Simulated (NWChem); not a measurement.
BH2Cl: single-point calculation (part 1 of 2)

BH2Cl, computed with B3LYP/6-311+G**, RKS, dispersion D2 (NWChem 7.3.0).

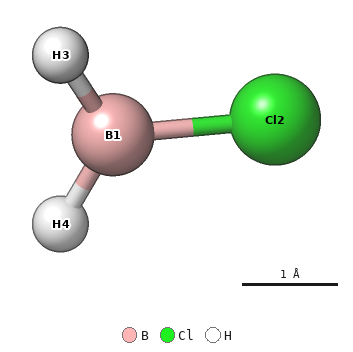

The structure (ball-and-stick view, seen at a tilt; atoms are numbered from 1 in the order of the input). Bond lengths as drawn: B–Cl 1.73 Å and B–H 1.19 Å.

The input
```
start calc
title "BClH2 energy"
memory 2200 mb
charge 0

geometry units angstroms noautosym nocenter noautoz
   B        3.348320      -0.436900      -2.470450
   Cl       2.988140      -0.570130      -4.160490
   H        4.390060      -0.863090      -2.083540
   H        2.539910       0.075510      -1.763170
   bqSi    -0.352010     0.497310    -0.997940
   bqSi     0.351990    -0.497290     0.997960
   bqH      0.822390     0.955310    -1.787940
   bqH     -1.124410    -0.476790    -1.814940
   bqH     -1.219510     1.671210    -0.710940
   bqH      1.127490     0.475710     1.813260
   bqH      1.216590    -1.673390     0.710960
   bqH     -0.822510    -0.952090     1.789560
end

basis spherical bse
   B library 6-311+G**
   Cl library 6-311+G**
   H library 6-311+G**
   bqSi library Si 6-311+G**
   bqH library H 6-311+G**
end

dft
   xc b3lyp
   disp vdw 2
   grid fine
   convergence energy 1e-08
   maxiter 100
   mulliken
   print low
end

task dft energy
```

Machine: 1 thread of Intel Xeon @ 2.50GHz (Skylake/Cascade Lake), 16 GiB of memory available, shared host.

Run as:
```bash
nwchem calc.nw > calc.out
```

Log
```
Northwest Computational Chemistry Package (NWChem) 7.3.0
             --------------------------------------------------------

           Job information
           ---------------

    nwchem branch   = 7.3.0
    use scalapack   = T
    input           = calc.nw
    prefix          = calc.
    data base       = ./calc.db
    status          = startup
    nproc           =        1

           Memory information
           ------------------

    heap     =     72089596 doubles =      550.0 Mbytes
    stack    =     72089601 doubles =      550.0 Mbytes
    global   =    144179200 doubles =     1100.0 Mbytes (distinct from heap & stack)
    total    =    288358397 doubles =     2200.0 Mbytes
    verify   = yes
    hardfail = no

           Directory information
           ---------------------

  0 permanent = .
  0 scratch   = .

                                NWChem Input Module
                                -------------------

                                   BClH2 energy
                                   ------------

 Scaling coordinates for geometry "geometry" by  1.889725989
 (inverse scale =  0.529177249)

                             Geometry "geometry" -> ""
                             -------------------------

 Output coordinates in angstroms (scale by  1.889725989 to convert to a.u.)

  No.       Tag          Charge          X              Y              Z
 ---- ---------------- ---------- -------------- -------------- --------------
    1 B                    5.0000     3.34832000    -0.43690000    -2.47045000
    2 Cl                  17.0000     2.98814000    -0.57013000    -4.16049000
    3 H                    1.0000     4.39006000    -0.86309000    -2.08354000
    4 H                    1.0000     2.53991000     0.07551000    -1.76317000
    5 bqSi                 0.0000    -0.35201000     0.49731000    -0.99794000
    6 bqSi                 0.0000     0.35199000    -0.49729000     0.99796000
    7 bqH                  0.0000     0.82239000     0.95531000    -1.78794000
    8 bqH                  0.0000    -1.12441000    -0.47679000    -1.81494000
    9 bqH                  0.0000    -1.21951000     1.67121000    -0.71094000
   10 bqH                  0.0000     1.12749000     0.47571000     1.81326000
   11 bqH                  0.0000     1.21659000    -1.67339000     0.71096000
   12 bqH                  0.0000    -0.82251000    -0.95209000     1.78956000

      Atomic Mass
      -----------

      B                 11.009310
      Cl                34.968850
      H                  1.007825

 Effective nuclear repulsion energy (a.u.)      37.7831424111

            Nuclear Dipole moment (a.u.)
            ----------------------------
        X                 Y               Z
 ---------------- ---------------- ----------------
   140.7277998833   -23.9320379399  -164.2687590298

            XYZ format geometry
            -------------------
    12
 geometry
 B                     3.34832000    -0.43690000    -2.47045000
 Cl                    2.98814000    -0.57013000    -4.16049000
 H                     4.39006000    -0.86309000    -2.08354000
 H                     2.53991000     0.07551000    -1.76317000
 bqSi                 -0.35201000     0.49731000    -0.99794000
 bqSi                  0.35199000    -0.49729000     0.99796000
 bqH                   0.82239000     0.95531000    -1.78794000
 bqH                  -1.12441000    -0.47679000    -1.81494000
 bqH                  -1.21951000     1.67121000    -0.71094000
 bqH                   1.12749000     0.47571000     1.81326000
 bqH                   1.21659000    -1.67339000     0.71096000
 bqH                  -0.82251000    -0.95209000     1.78956000

 ==============================================================================
                                internuclear distances
 ------------------------------------------------------------------------------
       center one      |      center two      | atomic units |  angstroms
 ------------------------------------------------------------------------------
    2 Cl               |   1 B                |     3.27513  |     1.73312
    3 H                |   1 B                |     2.24914  |     1.19019
    4 H                |   1 B                |     2.24896  |     1.19010
    6 bqSi             |   5 bqSi             |     4.41908  |     2.33847
    7 bqH              |   1 B                |     5.60086  |     2.96385
    7 bqH              |   4 H                |     3.64699  |     1.92991
    7 bqH              |   5 bqSi             |     2.81124  |     1.48764
    7 bqH              |   6 bqSi             |     6.00343  |     3.17688
    8 bqH              |   5 bqSi             |     2.81116  |     1.48760
    8 bqH              |   6 bqSi             |     6.00344  |     3.17688
    8 bqH              |   7 bqH              |     4.56738  |     2.41695
    9 bqH              |   5 bqSi             |     2.81116  |     1.48760
    9 bqH              |   6 bqSi             |     6.00337  |     3.17684
    9 bqH              |   7 bqH              |     4.56743  |     2.41698
    9 bqH              |   8 bqH              |     4.56742  |     2.41697
   10 bqH              |   5 bqSi             |     6.00333  |     3.17683
   10 bqH              |   6 bqSi             |     2.81109  |     1.48756
   10 bqH              |   7 bqH              |     6.88953  |     3.64578
   10 bqH              |   8 bqH              |     8.26788  |     4.37517
   10 bqH              |   9 bqH              |     6.89406  |     3.64818
   11 bqH              |   5 bqSi             |     6.00350  |     3.17691
   11 bqH              |   6 bqSi             |     2.81126  |     1.48765
   11 bqH              |   7 bqH              |     6.89425  |     3.64828
   11 bqH              |   8 bqH              |     6.88968  |     3.64586
   11 bqH              |   9 bqH              |     8.26801  |     4.37524
   11 bqH              |  10 bqH              |     4.56737  |     2.41695
   12 bqH              |   5 bqSi             |     6.00335  |     3.17684
   12 bqH              |   6 bqSi             |     2.81114  |     1.48759
   12 bqH              |   7 bqH              |     8.26793  |     4.37520
   12 bqH              |   8 bqH              |     6.89413  |     3.64822
   12 bqH              |   9 bqH              |     6.88955  |     3.64579
   12 bqH              |  10 bqH              |     4.56738  |     2.41696
   12 bqH              |  11 bqH              |     4.56735  |     2.41694
 ------------------------------------------------------------------------------
                         number of included internuclear distances:         33
 ==============================================================================

 ==============================================================================
                                 internuclear angles
 ------------------------------------------------------------------------------
        center 1       |       center 2       |       center 3       |  degrees
 ------------------------------------------------------------------------------
    2 Cl               |   1 B                |   3 H                |   118.12
    2 Cl               |   1 B                |   4 H                |   118.13
    2 Cl               |   1 B                |   7 bqH              |    94.79
    3 H                |   1 B                |   4 H                |   123.75
    3 H                |   1 B                |   7 bqH              |   147.07
    1 B                |   4 H                |   7 bqH              |   142.48
    1 B                |   4 H                |   7 bqH              |   142.48
    6 bqSi             |   5 bqSi             |   7 bqH              |   110.28
    6 bqSi             |   5 bqSi             |   8 bqH              |   110.28
    6 bqSi             |   5 bqSi             |   9 bqH              |   110.27
    5 bqSi             |   6 bqSi             |  10 bqH              |   110.28
    5 bqSi             |   6 bqSi             |  11 bqH              |   110.28
    5 bqSi             |   6 bqSi             |  12 bqH              |   110.27
    7 bqH              |   5 bqSi             |   8 bqH              |   108.65
    7 bqH              |   5 bqSi             |   9 bqH              |   108.65
    7 bqH              |   5 bqSi             |  10 bqH              |    95.99
    7 bqH              |   5 bqSi             |  11 bqH              |    96.10
    7 bqH              |   5 bqSi             |  12 bqH              |   136.33
    8 bqH              |   5 bqSi             |   9 bqH              |   108.66
    8 bqH              |   5 bqSi             |  10 bqH              |   136.33
    8 bqH              |   5 bqSi             |  11 bqH              |    95.99
    8 bqH              |   5 bqSi             |  12 bqH              |    96.10
    9 bqH              |   5 bqSi             |  10 bqH              |    96.10
    9 bqH              |   5 bqSi             |  11 bqH              |   136.33
    9 bqH              |   5 bqSi             |  12 bqH              |    95.99
    5 bqSi             |  10 bqH              |  11 bqH              |    67.64
    5 bqSi             |  10 bqH              |  12 bqH              |    67.64
    5 bqSi             |  12 bqH              |  11 bqH              |    67.64
    6 bqSi             |   5 bqSi             |   7 bqH              |   110.28
    6 bqSi             |   5 bqSi             |   8 bqH              |   110.28
    6 bqSi             |   5 bqSi             |   9 bqH              |   110.27
    5 bqSi             |   6 bqSi             |  10 bqH              |   110.28
    5 bqSi             |   6 bqSi             |  11 bqH              |   110.28
    5 bqSi             |   6 bqSi             |  12 bqH              |   110.27
    6 bqSi             |   7 bqH              |   8 bqH              |    67.64
    6 bqSi             |   9 bqH              |   7 bqH              |    67.64
    7 bqH              |   6 bqSi             |  10 bqH              |    95.99
    7 bqH              |   6 bqSi             |  11 bqH              |    96.10
    7 bqH              |   6 bqSi             |  12 bqH              |   136.33
    6 bqSi             |   9 bqH              |   8 bqH              |    67.64
    8 bqH              |   6 bqSi             |  10 bqH              |   136.33
    8 bqH              |   6 bqSi             |  11 bqH              |    95.99
    8 bqH              |   6 bqSi             |  12 bqH              |    96.10
    9 bqH              |   6 bqSi             |  10 bqH              |    96.10
    9 bqH              |   6 bqSi             |  11 bqH              |   136.33
    9 bqH              |   6 bqSi             |  12 bqH              |    95.99
   10 bqH              |   6 bqSi             |  11 bqH              |   108.65
   10 bqH              |   6 bqSi             |  12 bqH              |   108.66
   11 bqH              |   6 bqSi             |  12 bqH              |   108.65
    7 bqH              |   4 H                |   1 B                |   142.48
    1 B                |   7 bqH              |   5 bqSi             |   130.58
    1 B                |   7 bqH              |   6 bqSi             |    96.51
    1 B                |   7 bqH              |   8 bqH              |   113.93
    1 B                |   7 bqH              |   9 bqH              |   164.10
    1 B                |   7 bqH              |  10 bqH              |    95.41
    1 B                |   7 bqH              |  11 bqH              |    74.17
    1 B                |   7 bqH              |  12 bqH              |   107.69
    4 H                |   7 bqH              |   5 bqSi             |   123.74
    4 H                |   7 bqH              |   6 bqSi             |    84.96
    4 H                |   7 bqH              |   8 bqH              |   116.54
    4 H                |   7 bqH              |   9 bqH              |   151.78
    4 H                |   7 bqH              |  10 bqH              |    81.54
    4 H                |   7 bqH              |  11 bqH              |    64.31
    4 H                |   7 bqH              |  12 bqH              |    97.20
    7 bqH              |   5 bqSi             |   6 bqSi             |   110.28
    7 bqH              |   5 bqSi             |   8 bqH              |   108.65
    7 bqH              |   5 bqSi             |   9 bqH              |   108.65
    7 bqH              |   5 bqSi             |  10 bqH              |    95.99
    7 bqH              |   5 bqSi             |  11 bqH              |    96.10
    7 bqH              |   5 bqSi             |  12 bqH              |   136.33
    6 bqSi             |   7 bqH              |   8 bqH              |    67.64
    7 bqH              |   9 bqH              |   6 bqSi             |    67.64
    7 bqH              |   6 bqSi             |  10 bqH              |    95.99
    7 bqH              |   6 bqSi             |  11 bqH              |    96.10
    7 bqH              |   6 bqSi             |  12 bqH              |   136.33
    7 bqH              |   8 bqH              |   9 bqH              |    60.00
    8 bqH              |   7 bqH              |  10 bqH              |    90.03
    7 bqH              |   8 bqH              |  11 bqH              |    70.70
    7 bqH              |   8 bqH              |  12 bqH              |    89.97
    9 bqH              |   7 bqH              |  10 bqH              |    70.70
    9 bqH              |   7 bqH              |  11 bqH              |    89.97
    7 bqH              |   9 bqH              |  12 bqH              |    90.03
    7 bqH              |  10 bqH              |  11 bqH              |    70.70
    7 bqH              |  10 bqH              |  12 bqH              |    90.03
```

Timing: the NWChem run behind this (4 atoms in its input) took 55 s of wall time on one thread of Intel Xeon Platinum 8175M (Skylake/Cascade Lake). The machine was shared with other jobs, which can slow a run.
